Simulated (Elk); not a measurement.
## Single-point calculation of Ir

- system: Ir (slab, 6 atoms in the cell)
- method: DFT, PBE, all-electron APW+lo, core hole, Dirac cores, scalar-relativistic bands, no spin polarisation (Elk 11.2.3 (patched build))

The run did not end well. It belongs to a series of runs on one base structure; here: hole of 1 electron in 4f of the outer layer.

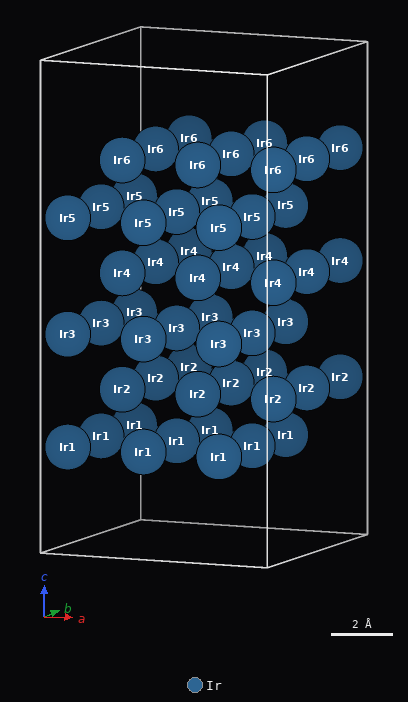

Fig. 1: The structure (spheres-only view of the 3 × 3 repeat of the cell, with the vacuum cut short, seen slightly off an axis; atoms are numbered from 1 in the order of the input). An atom can appear more than once, as a periodic image.

Input (elk.in):
```
tasks
  0

xctype
  20

rgkmax
  7.0

gmaxvr
  12.0

lmaxapw
  8

lmaxo
  6

lmaxi
  3

nrmtscf
  1.5

nempty
  6

epspot
  1e-06

epsengy
  1e-05

maxscl
  120

lradstp
  4

swidth
  0.00184

tshift
  .false.

sppath
  './'

avec
  5.17324527776 0.00000000000 0.00000000000
  0.00000000000 5.17324527776 0.00000000000
  0.00000000000 0.00000000000 42.85653186255

atoms
  2
  'Ir_h1.in'
  1
  0.250000000000 0.250000000000 0.290374223509   0.000 0.000 0.000
  'Ir.in'
  5
  0.750000000000 0.750000000000 0.371159016860   0.000 0.000 0.000
  0.250000000000 0.250000000000 0.457046184982   0.000 0.000 0.000
  0.750000000000 0.750000000000 0.542953814944   0.000 0.000 0.000
  0.250000000000 0.250000000000 0.628840982890   0.000 0.000 0.000
  0.750000000000 0.750000000000 0.709625776815   0.000 0.000 0.000

ngridk
  12 12 1
```

Hardware: 2 threads of Arm Neoverse V1, 24 GiB of memory available, shared host.

Launched with:
```bash
OMP_NUM_THREADS=2 elk
```

Standard output:
```
┌─────────────────────────────────┐
│ Elk code version 11.2.3 started │
└─────────────────────────────────┘

Info(readinput): the functional depends on the density's gradient
 twice the muffin-tin radial points are taken where nrmtscf is not given

┌──────────────────┐
│ Current task : 0 │
└──────────────────┘

Warning(gndstate): failed to reach self-consistency after 120 loops

Warning(gndstate): the lowest level lies among the core levels :   -1.758722789      -1.865261000
 is it the species file's wish, or a core state in the basis a second time?

Warning(gndstate): core states of species 1 leak from the muffin-tin :   0.1964032198E-02

Warning(gndstate): core states of species 2 leak from the muffin-tin :   0.2925423633E-02

┌──────────────────┐
│ Elk code stopped │
└──────────────────┘
```

INFO.OUT (set-up, first and last loops):
```
┌─────────────────────────┐
│ Elk code version 11.2.3 │
└─────────────────────────┘

All units are atomic (Hartree, Bohr, etc.)

┌─────────────────────────────────────────────────┐
│ Ground-state run starting from atomic densities │
└─────────────────────────────────────────────────┘

Lattice vectors :
   5.173245278       0.000000000       0.000000000
   0.000000000       5.173245278       0.000000000
   0.000000000       0.000000000       42.85653186

Reciprocal lattice vectors :
   1.214553915       0.000000000       0.000000000
   0.000000000       1.214553915       0.000000000
   0.000000000       0.000000000      0.1466097473

Unit cell volume      :    1146.946507
Brillouin zone volume :   0.2162700805

Muffin-tin inner radius fraction :   0.1000000000E-01

Nuclei treated as point charges

Species : 1 (Ir_h1)
 parameters loaded from : Ir_h1.in
 name : iridium
 nuclear charge    :   -77.00000000
 electronic charge :    77.00000000
 atomic mass :    350390.1562
 muffin-tin radius :    2.410000000
 number of radial points in muffin-tin :   1049
 inner part over the whole radius :   0.9858318977E-02
 number on inner part of muffin-tin    :    757
 approximate nuclear radius :   0.1024342351E-03
 number of mesh points to nuclear radius :    413
 atomic positions (lattice), magnetic fields (Cartesian) :
  1 :   0.25000000  0.25000000  0.29037422    0.00000000  0.00000000  0.00000000

Species : 2 (Ir)
 parameters loaded from : Ir.in
 name : iridium
 nuclear charge    :   -77.00000000
 electronic charge :    77.00000000
 atomic mass :    350390.1562
 muffin-tin radius :    2.410000000
 number of radial points in muffin-tin :   1049
 inner part over the whole radius :   0.9858318977E-02
 number on inner part of muffin-tin    :    757
 approximate nuclear radius :   0.1024342351E-03
 number of mesh points to nuclear radius :    413
 atomic positions (lattice), magnetic fields (Cartesian) :
  1 :   0.75000000  0.75000000  0.37115902    0.00000000  0.00000000  0.00000000
  2 :   0.25000000  0.25000000  0.45704618    0.00000000  0.00000000  0.00000000
  3 :   0.75000000  0.75000000  0.54295381    0.00000000  0.00000000  0.00000000
  4 :   0.25000000  0.25000000  0.62884098    0.00000000  0.00000000  0.00000000
  5 :   0.75000000  0.75000000  0.70962578    0.00000000  0.00000000  0.00000000

Total number of atoms per unit cell :    6
Total muffin-tin volume :    351.7960731
 ratio of muffin-tin to unit cell volume :   0.3067240460

Spin treatment :
 spin-unpolarised

Number of Bravais lattice symmetries :   16
Number of crystal symmetries         :    8
Crystal has no inversion symmetry
Complex Hermitian eigensolver will be used

k-point grid :     12    12     1
k-point offset :    0.000000000       0.000000000       0.000000000
k-point set is reduced with full crystal symmetry group
Total number of k-points :       28

Muffin-tin radius times maximum |G+k| :    7.000000000
 using average radius
Maximum |G+k| for APW functions       :    2.904564315
Maximum (1/2)|G+k|²                   :    4.218246931
Maximum |G| for potential and density :    12.00000000
Constant for pseudocharge density :    7
 order of it for each species :   14  14
 order of it for pair densities of each species (exact exchange by exxq0 0: 14) :   10  10
Radial integration step length :    4

G-vector grid sizes :     20    20   168
Number of G-vectors :    33359

Maximum angular momentum used for
 APW functions            :    8
 outer part of muffin-tin :    6
 inner part of muffin-tin :    3

Total nuclear charge    :   -462.0000000
Total core charge       :    371.0000000
Total valence charge    :    91.00000000
Total excess charge     :    0.000000000
Total electronic charge :    462.0000000

Effective Wigner radius, rₛ :   0.8399837016

Number of empty states         :     36
Total number of valence states :     82
Total number of core states    :    372

Third-order local-orbitals added for an l without core states : T
Total number of local-orbitals :    144

Exchange-correlation functional :     20     0     0
 Perdew-Burke-Ernzerhof, Phys. Rev. Lett. 77, 3865 (1996)
 gradient requirement :    1
 generalised gradient approximation (GGA)

Smearing type :    3
 Fermi-Dirac
Smearing width :   0.1840000000E-02
Effective electronic temperature (K) :    581.0260456

Mixing type :    3
 Broyden mixing, J. Phys. A: Math. Gen. 17, L317 (1984)

Kohn-Sham potential initialised from atomic data

┌──────────────────────────────┐
│ Self-consistent loop started │
└──────────────────────────────┘

┌─────────────────┐
│ Loop number : 1 │
└─────────────────┘

Energies :
 Fermi                       :     0.49062539270305E-01
 sum of occupied eigenvalues :     -65938.268326105
 electron kinetic            :      122104.15136827
 core electron kinetic       :      121251.12058566
 Coulomb                     :     -227158.70235281
 Coulomb potential           :     -185324.84276789
 nuclear-nuclear             :      33667.185190239
 electron-nuclear            :     -336475.97540147
 Hartree                     :      75650.087858426
 Madelung                    :     -134496.28096886
 xc potential                :     -2717.5769264862
 exchange                    :     -2064.7662221699
 correlation                 :     -28.400209643759
 electron entropic           :    -0.13884571557790E-02
 total energy                :     -107147.71880481

Density of states at Fermi energy :    117.9619027
 (states/Hartree/unit cell)

Estimated indirect band gap :   0.1449050038E-02
 from k-point 16 to k-point 9
Estimated direct band gap   :   0.7147763318E-02
 at k-point 12

Charges :
 core                        :    371.0000000
 valence                     :    91.00000000
 interstitial                :    12.11351265
 muffin-tins (core leakage)
  species : 1 (Ir_h1)
   atom 1                    :    75.26254809     (  0.2037523062E-02)
  species : 2 (Ir)
   atom 1                    :    74.97761924     (  0.3094125882E-02)
   atom 2                    :    74.82478806     (  0.3076096460E-02)
   atom 3                    :    74.92066821     (  0.3076271250E-02)
   atom 4                    :    74.89315117     (  0.3102906167E-02)
   atom 5                    :    75.00771258     (  0.2999463906E-02)
 total in muffin-tins        :    449.8864873
 total calculated charge     :    461.9862694
 total charge                :    462.0000000
 error                       :   0.1373059696E-01

┌─────────────────┐
│ Loop number : 2 │
└─────────────────┘

Energies :
 Fermi                       :     0.49685650274923E-01
 sum of occupied eigenvalues :     -65938.446180480
 electron kinetic            :      122104.05093287
 core electron kinetic       :      121251.05329088
 Coulomb                     :     -227159.35342359
 Coulomb potential           :     -185313.69053199
 nuclear-nuclear             :      33667.185190239
 electron-nuclear            :     -336488.44946670
 Hartree                     :      75661.910852877
 Madelung                    :     -134502.50815759
 xc potential                :     -2728.8065813587
 exchange                    :     -2064.7967061629
 correlation                 :     -28.400201689674
 electron entropic           :    -0.14491687271014E-02
 total energy                :     -107148.50084774

Density of states at Fermi energy :    125.7237542
 (states/Hartree/unit cell)

Estimated indirect band gap :   0.1535366865E-02
 from k-point 16 to k-point 9
Estimated direct band gap   :   0.6357124869E-02
 at k-point 12

Charges :
 core                        :    371.0000000
 valence                     :    91.00000000
 interstitial                :    12.09849041
 muffin-tins (core leakage)
  species : 1 (Ir_h1)
   atom 1                    :    75.21332490     (  0.2036979211E-02)
  species : 2 (Ir)
   atom 1                    :    74.94664801     (  0.3088105160E-02)
   atom 2                    :    74.85268515     (  0.3068967201E-02)
   atom 3                    :    74.95481055     (  0.3070045128E-02)
   atom 4                    :    74.92045566     (  0.3095705161E-02)
   atom 5                    :    75.01358531     (  0.2996070508E-02)
 total in muffin-tins        :    449.9015096
 total calculated charge     :    461.9862860
 total charge                :    462.0000000
 error                       :   0.1371400423E-01

RMS change in Kohn-Sham potential (target) :   0.1894881884     (  0.1000000000E-05)
Absolute change in total energy (target)   :   0.7820429272     (  0.1000000000E-04)

[... loops left out ...]

┌───────────────────┐
│ Loop number : 119 │
└───────────────────┘

Energies :
 Fermi                       :     0.12137530257393
 sum of occupied eigenvalues :     -65914.949009812
 electron kinetic            :      122119.69657905
 core electron kinetic       :      121247.18378791
 Coulomb                     :     -227175.75070852
 Coulomb potential           :     -185371.61810770
 nuclear-nuclear             :      33667.185190239
 electron-nuclear            :     -336464.47939331
 Hartree                     :      75621.543494551
 Madelung                    :     -134489.94165467
 xc potential                :     -2663.0274811554
 exchange                    :     -2066.1119747363
 correlation                 :     -28.397686280929
 electron entropic           :    -0.18066728503691E-02
 total energy                :     -107150.56559717

Density of states at Fermi energy :    159.5303211
 (states/Hartree/unit cell)

Estimated indirect band gap :   0.1845082788E-03
 from k-point 16 to k-point 24
Estimated direct band gap   :   0.3423529374E-02
 at k-point 5

Charges :
 core                        :    371.0000000
 valence                     :    91.00000000
 interstitial                :    11.30515513
 muffin-tins (core leakage)
  species : 1 (Ir_h1)
   atom 1                    :    75.57004220     (  0.1979430727E-02)
  species : 2 (Ir)
   atom 1                    :    76.45552433     (  0.2738838589E-02)
   atom 2                    :    74.44275792     (  0.2917669254E-02)
   atom 3                    :    74.69866528     (  0.2825272562E-02)
   atom 4                    :    74.42475794     (  0.2892557975E-02)
   atom 5                    :    75.10309720     (  0.2792828136E-02)
 total in muffin-tins        :    450.6948449
 total calculated charge     :    461.9877898
 total charge                :    462.0000000
 error                       :   0.1221017261E-01

RMS change in Kohn-Sham potential (target) :    1.401156990     (  0.1000000000E-05)
Absolute change in total energy (target)   :    6.984151169     (  0.1000000000E-04)

┌───────────────────┐
│ Loop number : 120 │
└───────────────────┘

Reached self-consistent loops maximum

Energies :
 Fermi                       :     0.14499240395471
 sum of occupied eigenvalues :     -65905.938330509
 electron kinetic            :      122106.15003013
 core electron kinetic       :      121243.52939330
 Coulomb                     :     -227175.34649294
 Coulomb potential           :     -185065.78634974
 nuclear-nuclear             :      33667.185190239
 electron-nuclear            :     -336769.41085410
 Hartree                     :      75926.879170913
 Madelung                    :     -134642.45331807
 xc potential                :     -2946.3020109031
 exchange                    :     -2066.0650150388
 correlation                 :     -28.396467132087
 electron entropic           :    -0.23757597288537E-02
 total energy                :     -107163.66032074

Density of states at Fermi energy :    217.4884595
 (states/Hartree/unit cell)

Estimated indirect band gap :   0.6603289364E-03
 from k-point 6 to k-point 11
Estimated direct band gap   :   0.5116692178E-02
 at k-point 25

Charges :
 core                        :    371.0000000
 valence                     :    91.00000000
 interstitial                :    11.38202394
 muffin-tins (core leakage)
  species : 1 (Ir_h1)
   atom 1                    :    74.02307493     (  0.1964032198E-02)
  species : 2 (Ir)
   atom 1                    :    74.42215841     (  0.2908549609E-02)
   atom 2                    :    76.42105462     (  0.2692470106E-02)
   atom 3                    :    74.64737838     (  0.2925423633E-02)
   atom 4                    :    75.96307042     (  0.2756755280E-02)
   atom 5                    :    75.14123931     (  0.2882459442E-02)
 total in muffin-tins        :    450.6179761
 total calculated charge     :    461.9876365
 total charge                :    462.0000000
 error                       :   0.1236350154E-01

┌──────────────────────────────┐
│ Self-consistent loop stopped │
└──────────────────────────────┘

Warning : the lowest level lies among the core levels :   -1.758722789      -1.865261000

Warning : core states of species 1 leak from the muffin-tin :   0.1964032198E-02

Warning : core states of species 2 leak from the muffin-tin :   0.2925423633E-02

Wrote STATE.OUT
```

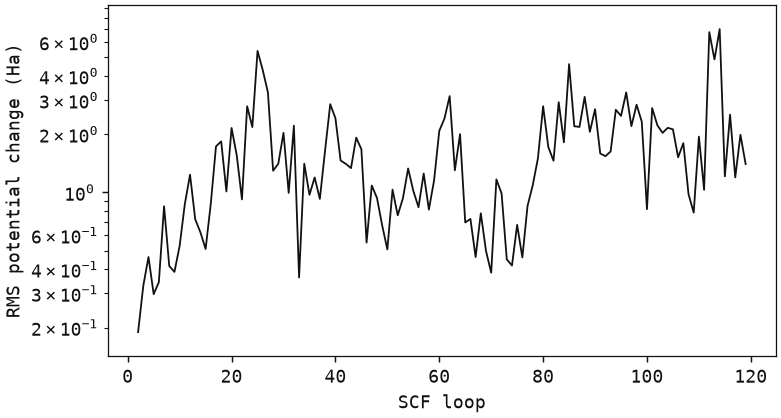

Fig. 2: Convergence of the self-consistent field: RMS potential change against the SCF loop. The residual ends far above where it began (0.2 at the start, 1.5 at the end), so the iteration has run away.

What the run reported:

```csv
quantity,value
outcome,not converged
total energy,−107163.660321 hartree
Fermi energy,0.144992 hartree
gap on the k-point mesh,none (states at the Fermi level)
wall time,14 min (CPU time 27 min)
peak memory,0.16 GiB
```

The run did not converge. Its last values are not results. Warnings of the run: failed to reach self-consistency after 120 loops; the lowest level lies among the core levels :   -1.758722789      -1.865261000 is it the species file's wish, or a core state in the basis a second time?; core states of species 1 leak from the muffin-tin; core states of species 2 leak from the muffin-tin.
